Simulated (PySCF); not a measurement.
# Run report: H₂, geometry relaxation

- system: H₂
- method: RKS PBE0-D4/def2-TZVP, density fitting (PySCF 2.14.0)

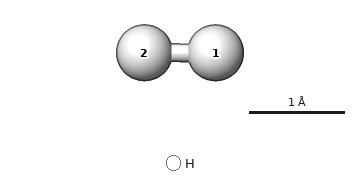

**Figure 1.** The structure as given in the input (ball-and-stick view, seen on its broad side; atoms are numbered from 1 in the order of the input). Bond lengths as drawn: H–H 0.75 Å.

**Input**
```python
import json, numpy as np
from pyscf import gto, scf, dft, mp, cc
EV, BOHR = 27.211386245988, 0.529177210903
mol = gto.M(atom="""
H 1.016807 -1.257521 -1.251973
H 1.381877 -0.678312 -0.951778
""", basis="def2-tzvp", charge=0, spin=0, max_memory=7225, verbose=0)
def mean_field(mol, dm=None):
    mf = dft.RKS(mol, xc="pbe0").density_fit()
    mf.conv_tol = 1e-9; mf.grids.level = 4
    mf.kernel(dm0=dm)
    if not mf.converged: mf = mf.newton().run(mf.mo_coeff, mf.mo_occ)
    assert mf.converged
    return mf
def d4(mol):
    from pyscf.dispersion.dftd4 import DFTD4Dispersion
    real = gto.M(atom=[(mol.atom_pure_symbol(i), mol.atom_coord(i)) for i in range(2)], unit='B', charge=mol.charge, spin=None, basis='def2-svp', verbose=0)
    r = DFTD4Dispersion(real, xc="pbe0", atm=True).get_dispersion(grad=True); return r["energy"], r["gradient"]
def energy_and_gradient(mol, dm=None):
    mf = mean_field(mol, dm); e, g = d4(mol)
    return mf, (mf.e_tot + e) * EV, (mf.nuc_grad_method().kernel()[:2] + g) * EV / BOHR
out = {}
# rational-function steps on a BFGS-updated Hessian; the first Hessian (eV/A^2) comes from GFN2-xTB
H = np.load("h0.npy"); x = mol.atom_coords(unit="A").ravel(); dm = old = None; trust = 0.2; steps = []
for it in range(90):
    mol.set_geom_(x.reshape(-1, 3), unit="A"); mf, e, g = energy_and_gradient(mol, dm); g = g.ravel(); dm = mf.make_rdm1()
    print(f"relax step {it + 1}: E = {e:.6f} eV, largest force component {abs(g).max():.4f} eV/A", flush=True); steps.append([e, x.reshape(-1, 3).tolist(), (-g).reshape(-1, 3).tolist()])
    if abs(g).max() < 0.008: out['converged'] = True; break
    if old is not None:
        s, z = x - old[0], g - old[1]
        if s @ z > 1e-8: H = H + np.outer(z, z) / (s @ z) - np.outer(H @ s, H @ s) / (s @ H @ s)
        trust = max(0.03, trust / 2) if e > old[2] + 1e-4 else min(0.35, trust * 1.3)
    w, V = np.linalg.eigh(H); w = np.maximum(abs(w), 0.08); f = V.T @ g; M = np.diag(np.append(w, 0.0)); M[-1, :-1] = M[:-1, -1] = f
    dx = V @ (-f / (w - np.linalg.eigvalsh(M)[0])); big = np.linalg.norm(dx.reshape(-1, 3), axis=1).max(); dx *= min(1, trust / big)
    old = (x, g, e); x = x + dx
out.update(energy=e, forces=steps[-1][2], positions=steps[-1][1], steps=steps)
out['s2'] = mf.spin_square()[0]; out['nelec'] = mol.nelec
print(f"Total energy {out['energy']:.6f} eV, <S^2> {out['s2']:.4f}")
json.dump(out, open("out.json", "w"), default=float)
```

Machine: 4 threads of Intel Xeon, 31 GiB of memory available, shared host.

Run as:
```bash
OMP_NUM_THREADS=4 python run.py
```

**Output**
```
relax step 1: E = -31.790757 eV, largest force component 0.0430 eV/A
relax step 2: E = -31.790799 eV, largest force component 0.0055 eV/A
Total energy -31.790799 eV, <S^2> 0.0000
```

**Trajectory as extended XYZ (Å, eV, eV/Å), 2 frames, from step=1 to step=2**
```
2
Properties=species:S:1:pos:R:3:forces:R:3 step=1 energy=-31.79076
H     1.0168   -1.2575   -1.2520    0.0271   0.0430   0.0223
H     1.3819   -0.6783   -0.9518   -0.0271  -0.0430  -0.0223
2
Properties=species:S:1:pos:R:3:forces:R:3 step=2 energy=-31.79080
H     1.0172   -1.2568   -1.2516   -0.0035  -0.0055  -0.0029
H     1.3815   -0.6790   -0.9521    0.0035   0.0055   0.0029
```

**Results in brief**

```csv
quantity,value
outcome,converged
total energy,−31.7908 eV
largest force (length of the vector) at the end,0.007 eV/Å
wall time,0.7 s (CPU time 1.1 s)
peak memory,0.17 GiB
```
